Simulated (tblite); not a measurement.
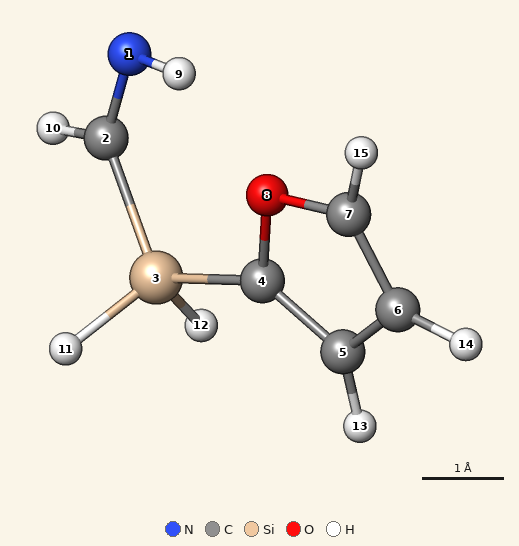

*The structure as given in the input (ball-and-stick view, seen at a tilt; atoms are numbered from 1 in the order of the input).*

# Run report: C$_{5}$H$_{7}$NOSi, geometry relaxation

The run: geometry relaxation of C$_{5}$H$_{7}$NOSi. Method and program: GFN2-xTB geometry optimisation, gas phase (tblite 0.8.0).

It belongs to a series of runs on one base structure; here: H on Si replaced by 2-furyl.

The program's output
```
step      E/eV     max force
  0    -623.49920    2.788
  1    -623.59488    2.651
  2    -623.65082    0.484
  3    -623.66583    0.402
  4    -623.68509    0.231
  5    -623.68892    0.222
  6    -623.69243    0.190
  7    -623.69427    0.154
  8    -623.69676    0.121
  9    -623.69820    0.086
 10    -623.69903    0.069
 11    -623.69964    0.097
 12    -623.70033    0.104
 13    -623.70099    0.079
 14    -623.70146    0.063
 15    -623.70171    0.043
 16    -623.70185    0.033
 17    -623.70198    0.034
 18    -623.70212    0.039
 19    -623.70224    0.036
 20    -623.70235    0.026
 21    -623.70246    0.028
 22    -623.70257    0.031
 23    -623.70267    0.029
 24    -623.70273    0.021
 25    -623.70277    0.019
 26    -623.70282    0.019
 27    -623.70288    0.025
 28    -623.70293    0.023
 29    -623.70296    0.017
 30    -623.70298    0.014
 31    -623.70300    0.015
 32    -623.70304    0.025
 33    -623.70309    0.031
 34    -623.70314    0.023
 35    -623.70318    0.012
 36    -623.70320    0.013
 37    -623.70322    0.016
 38    -623.70325    0.022
 39    -623.70329    0.022
 40    -623.70335    0.021
 41    -623.70344    0.026
 42    -623.70355    0.030
 43    -623.70368    0.036
 44    -623.70380    0.029
 45    -623.70388    0.028
 46    -623.70394    0.021
 47    -623.70399    0.021
 48    -623.70404    0.020
 49    -623.70408    0.013
 50    -623.70410    0.013
 51    -623.70413    0.017
 52    -623.70417    0.023
 53    -623.70422    0.026
 54    -623.70429    0.024
 55    -623.70438    0.024
 56    -623.70447    0.026
 57    -623.70457    0.025
 58    -623.70468    0.033
 59    -623.70482    0.037
 60    -623.70500    0.036
 61    -623.70520    0.042
 62    -623.70541    0.050
 63    -623.70565    0.048
 64    -623.70592    0.043
 65    -623.70619    0.041
 66    -623.70638    0.038
 67    -623.70639    0.045
 68    -623.70662    0.032
 69    -623.70676    0.031
 70    -623.70703    0.038
 71    -623.70730    0.036
 72    -623.70755    0.035
 73    -623.70768    0.032
 74    -623.70776    0.025
 75    -623.70783    0.018
 76    -623.70790    0.018
 77    -623.70795    0.024
 78    -623.70800    0.020
 79    -623.70810    0.020
 80    -623.70818    0.024
 81    -623.70827    0.021
 82    -623.70835    0.019
 83    -623.70842    0.022
 84    -623.70849    0.021
 85    -623.70856    0.021
 86    -623.70862    0.017
 87    -623.70865    0.017
 88    -623.70868    0.016
 89    -623.70871    0.013
 90    -623.70875    0.018
 91    -623.70879    0.020
 92    -623.70884    0.018
 93    -623.70890    0.015
 94    -623.70893    0.011
 95    -623.70894    0.009
```

Trajectory as extended XYZ (Å, eV, eV/Å), 7 of the 96 frames kept, from step=0 to step=95
```
15
Properties=species:S:1:pos:R:3:forces:R:3 step=0 energy=-623.49920
N    -2.0054    0.2084    1.9939   -1.1820   0.0340  -2.5250
C    -2.5346    0.2185    0.7976    1.1690  -0.0690   2.5090
Si   -1.5621   -0.0644   -0.7851   -0.2610  -0.0790  -1.3570
C     0.2807   -0.0549   -0.5146    1.1690  -0.1090   0.8750
C     1.3815    0.1594   -1.3190   -0.6150   0.0560  -0.2110
C     2.5371    0.0200   -0.5299    0.5130  -0.0700   0.3960
C     2.0996   -0.2773    0.7319   -0.4680  -0.0180   0.0580
O     0.7509   -0.3289    0.7676    0.1920   0.1980  -0.9560
H    -0.9902    0.0347    1.9613   -0.4620   0.0940   0.1440
H    -3.6150    0.3863    0.6944    0.4020  -0.0270   0.4250
H    -1.9616   -1.3543   -1.4207    0.0710   0.2510   0.2940
H    -1.8962    1.0019   -1.7760    0.1050  -0.2100   0.3430
H     1.3423    0.4007   -2.3717    0.0120  -0.0770   0.2990
H     3.5774    0.1253   -0.8366   -0.6110  -0.0530   0.1170
H     2.5911   -0.4674    1.6786   -0.0320   0.0800  -0.4110
15
Properties=species:S:1:pos:R:3:forces:R:3 step=16 energy=-623.70185
N    -2.0392    0.2114    1.9715   -0.0100   0.0030  -0.0060
C    -2.4746    0.2063    0.7920   -0.0110   0.0010   0.0010
Si   -1.5470   -0.0687   -0.8533   -0.0010  -0.0080  -0.0170
C     0.2939   -0.0584   -0.5118    0.0010   0.0010  -0.0190
C     1.3741    0.1645   -1.3237    0.0270   0.0050  -0.0120
C     2.5274    0.0221   -0.5226    0.0070   0.0000   0.0000
C     2.0733   -0.2781    0.7255    0.0240  -0.0080   0.0050
O     0.7362   -0.3310    0.7430    0.0190  -0.0040  -0.0120
H    -1.0357    0.0508    2.0582   -0.0050   0.0050   0.0240
H    -3.5488    0.3755    0.7093   -0.0290   0.0060   0.0140
H    -1.9624   -1.3691   -1.3933   -0.0090   0.0100   0.0050
H    -1.8744    1.0219   -1.7761    0.0010  -0.0170   0.0090
H     1.3367    0.4022   -2.3672    0.0040   0.0030  -0.0010
H     3.5489    0.1256   -0.8274   -0.0110   0.0070   0.0010
H     2.5873   -0.4670    1.6475   -0.0060  -0.0050   0.0070
15
Properties=species:S:1:pos:R:3:forces:R:3 step=32 energy=-623.70304
N    -2.0570    0.2190    1.9772   -0.0040   0.0040   0.0050
C    -2.4809    0.2091    0.7937    0.0030   0.0010   0.0050
Si   -1.5445   -0.0732   -0.8473   -0.0030  -0.0050  -0.0240
C     0.3007   -0.0646   -0.5217   -0.0020  -0.0020   0.0090
C     1.3827    0.1680   -1.3292    0.0060   0.0030   0.0020
C     2.5343    0.0257   -0.5257    0.0040   0.0010   0.0010
C     2.0793   -0.2848    0.7194    0.0030  -0.0060   0.0050
O     0.7423   -0.3434    0.7322    0.0030  -0.0050   0.0180
H    -1.0546    0.0598    2.0795    0.0000   0.0020  -0.0040
H    -3.5555    0.3773    0.7039   -0.0040   0.0030  -0.0030
H    -1.9739   -1.3714   -1.3815    0.0050   0.0020   0.0070
H    -1.8745    1.0137   -1.7730    0.0020  -0.0050   0.0040
H     1.3510    0.4115   -2.3712   -0.0110   0.0080  -0.0130
H     3.5554    0.1382   -0.8272    0.0050   0.0030  -0.0050
H     2.5908   -0.4768    1.6426   -0.0080  -0.0040  -0.0050
15
Properties=species:S:1:pos:R:3:forces:R:3 step=48 energy=-623.70404
N    -2.0796    0.2541    1.9731    0.0050   0.0030  -0.0080
C    -2.4930    0.2248    0.7861    0.0030  -0.0080  -0.0060
Si   -1.5391   -0.0931   -0.8395   -0.0130   0.0060   0.0140
C     0.3037   -0.0733   -0.5061   -0.0020   0.0030  -0.0040
C     1.3754    0.1928   -1.3172   -0.0040   0.0010  -0.0030
C     2.5360    0.0368   -0.5299    0.0010  -0.0020   0.0010
C     2.0955   -0.3152    0.7097    0.0030   0.0030  -0.0010
O     0.7589   -0.3851    0.7351    0.0020  -0.0020  -0.0110
H    -1.0787    0.0910    2.0863    0.0000   0.0010  -0.0020
H    -3.5662    0.3968    0.6822    0.0150   0.0000   0.0040
H    -1.9589   -1.4028   -1.3508   -0.0070  -0.0030   0.0030
H    -1.8571    0.9784   -1.7860   -0.0070  -0.0030  -0.0100
H     1.3286    0.4659   -2.3516   -0.0020   0.0070   0.0020
H     3.5522    0.1680   -0.8407    0.0050  -0.0020   0.0110
H     2.6178   -0.5311    1.6208    0.0010  -0.0040   0.0100
15
Properties=species:S:1:pos:R:3:forces:R:3 step=63 energy=-623.70565
N    -2.0715    0.3176    1.9592    0.0160   0.0220   0.0070
C    -2.4858    0.2620    0.7737   -0.0220  -0.0410   0.0110
Si   -1.5414   -0.1320   -0.8383    0.0360  -0.0020   0.0020
C     0.3016   -0.0787   -0.5036    0.0140  -0.0040   0.0030
C     1.3691    0.2575   -1.2939    0.0060  -0.0030  -0.0060
C     2.5332    0.0628   -0.5192   -0.0010  -0.0040  -0.0090
C     2.0995   -0.3767    0.6945   -0.0230  -0.0080  -0.0100
O     0.7633   -0.4665    0.7144   -0.0130  -0.0030   0.0030
H    -1.0722    0.1487    2.0759    0.0150  -0.0040  -0.0010
H    -3.5573    0.4352    0.6670   -0.0200   0.0260   0.0010
H    -1.9652   -1.4697   -1.2668    0.0130  -0.0170   0.0050
H    -1.8696    0.8703   -1.8524    0.0020   0.0230  -0.0040
H     1.3169    0.6050   -2.3057    0.0050  -0.0090   0.0020
H     3.5484    0.2185   -0.8229   -0.0080   0.0220   0.0130
H     2.6265   -0.6461    1.5896   -0.0200   0.0030  -0.0160
15
Properties=species:S:1:pos:R:3:forces:R:3 step=79 energy=-623.70810
N    -2.0354    0.3924    1.9378    0.0010   0.0090   0.0000
C    -2.4741    0.2957    0.7633    0.0070  -0.0010   0.0110
Si   -1.5483   -0.1791   -0.8404    0.0040  -0.0110  -0.0160
C     0.2944   -0.0954   -0.5184    0.0050  -0.0010  -0.0030
C     1.3611    0.3187   -1.2722   -0.0020  -0.0120   0.0040
C     2.5213    0.0946   -0.4992   -0.0060  -0.0100   0.0130
C     2.0850   -0.4407    0.6745    0.0030   0.0030   0.0000
O     0.7517   -0.5590    0.6743   -0.0030   0.0030  -0.0120
H    -1.0383    0.2023    2.0436    0.0010  -0.0050  -0.0030
H    -3.5423    0.4963    0.6680    0.0030   0.0030  -0.0040
H    -1.9466   -1.5509   -1.1784   -0.0080   0.0120  -0.0060
H    -1.8889    0.7693   -1.9019   -0.0030  -0.0050   0.0050
H     1.3130    0.7317   -2.2595   -0.0030  -0.0020   0.0150
H     3.5365    0.2966   -0.7737   -0.0070   0.0150  -0.0050
H     2.6067   -0.7645    1.5537    0.0070   0.0030   0.0010
15
Properties=species:S:1:pos:R:3:forces:R:3 step=95 energy=-623.70894
N    -2.0051    0.4199    1.9265    0.0010   0.0000  -0.0020
C    -2.4572    0.3083    0.7585   -0.0010   0.0020  -0.0010
Si   -1.5532   -0.2054   -0.8466   -0.0010   0.0070  -0.0010
C     0.2896   -0.1228   -0.5255   -0.0020  -0.0060   0.0010
C     1.3530    0.3286   -1.2617   -0.0020  -0.0020   0.0020
C     2.5117    0.1121   -0.4846    0.0000   0.0000  -0.0010
C     2.0784   -0.4566    0.6741    0.0010  -0.0040  -0.0030
O     0.7476   -0.6020    0.6606    0.0000  -0.0020   0.0010
H    -1.0112    0.2103    2.0263    0.0000  -0.0050   0.0010
H    -3.5213    0.5312    0.6680   -0.0020  -0.0020   0.0020
H    -1.9704   -1.5731   -1.1747    0.0020   0.0060   0.0070
H    -1.8941    0.7387   -1.9114    0.0030  -0.0010  -0.0070
H     1.3030    0.7630   -2.2394    0.0000  -0.0020   0.0020
H     3.5232    0.3449   -0.7477    0.0010   0.0040  -0.0010
H     2.6014   -0.7891    1.5494   -0.0010   0.0050   0.0010
```

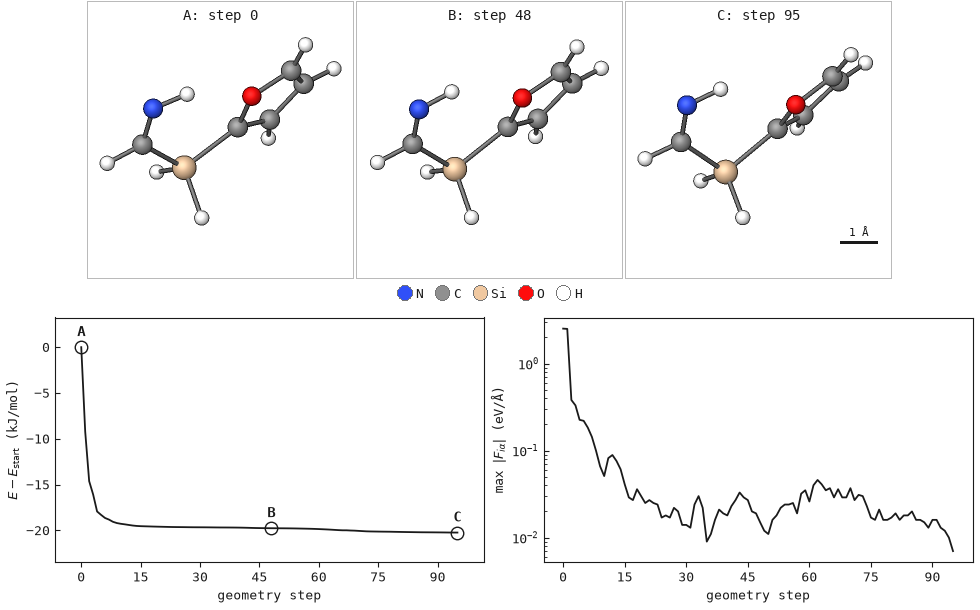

*Frames of the relaxation (ball-and-stick view, seen at a tilt) above the curves, on which the letters mark them (steps are counted from 0).*

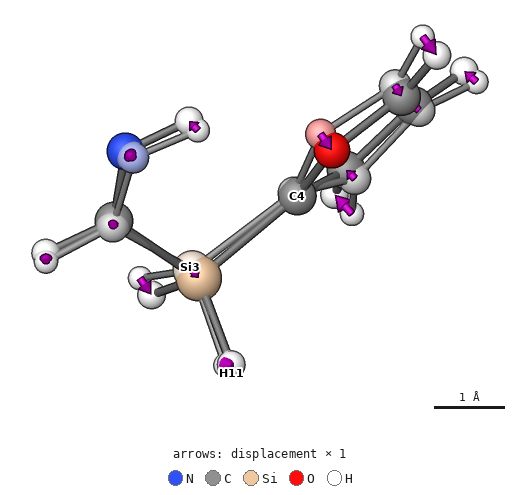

*Start (faint) and end (solid) with the displacements as pink arrows, at true length (ball-and-stick view, seen at a tilt). The two geometries are laid on each other by the best rigid fit.*

After 95 geometry steps the energy has fallen by 20.2 kJ/mol. Largest force component: 2.5 eV/Å at the start, 0.007 eV/Å at the end. The largest move after the best rigid fit is that of H13, 0.39 Å. Largest moves by element: H 0.39 Å, O 0.29 Å, N 0.22 Å, C 0.19 Å, Si 0.15 Å. Among the contacts that change: N1–C2 1.308 → 1.257 Å, C4–O8 1.393 → 1.359 Å, C2–Si3 1.879 → 1.912 Å, Si3–H12 1.493 → 1.463 Å. Among the angles that change: H11–Si3–H12 105.9° → 111.9°, N1–C2–Si3 124.0° → 129.3°, C2–Si3–C4 112.9° → 108.0°. (Atoms are counted from 1 in the order of the input.)

The run was set up as follows.

The input
```
{"job": {"kind": "relax", "xc": "GFN2-xTB", "basis": "xTB"}, "charge": 0, "multiplicity": 1}
N     -2.005400     0.208400     1.993900
C     -2.534600     0.218500     0.797600
Si    -1.562100    -0.064400    -0.785100
C      0.280700    -0.054900    -0.514600
C      1.381500     0.159400    -1.319000
C      2.537100     0.020000    -0.529900
C      2.099600    -0.277300     0.731900
O      0.750900    -0.328900     0.767600
H     -0.990200     0.034700     1.961300
H     -3.615000     0.386300     0.694400
H     -1.961600    -1.354300    -1.420700
H     -1.896200     1.001900    -1.776000
H      1.342300     0.400700    -2.371700
H      3.577400     0.125300    -0.836600
H      2.591100    -0.467400     1.678600
```

The first line tells a small driver script what to run in tblite; the rest is the geometry in Å.

Run as:
```bash
OMP_NUM_THREADS=1 python <driver script> task.json out
```

Results in brief

```json
{"quantity": "outcome", "value": "converged"}
{"quantity": "total energy", "value": "−623.7089 eV"}
{"quantity": "hardware", "value": "1 CPU thread, shared host"}
{"quantity": "wall time", "value": "0.78 s"}
{"quantity": "peak memory", "value": "0.18 GiB"}
```

Hardware used: one thread of Intel Xeon at 2.7 GHz. The machine was shared with other jobs.
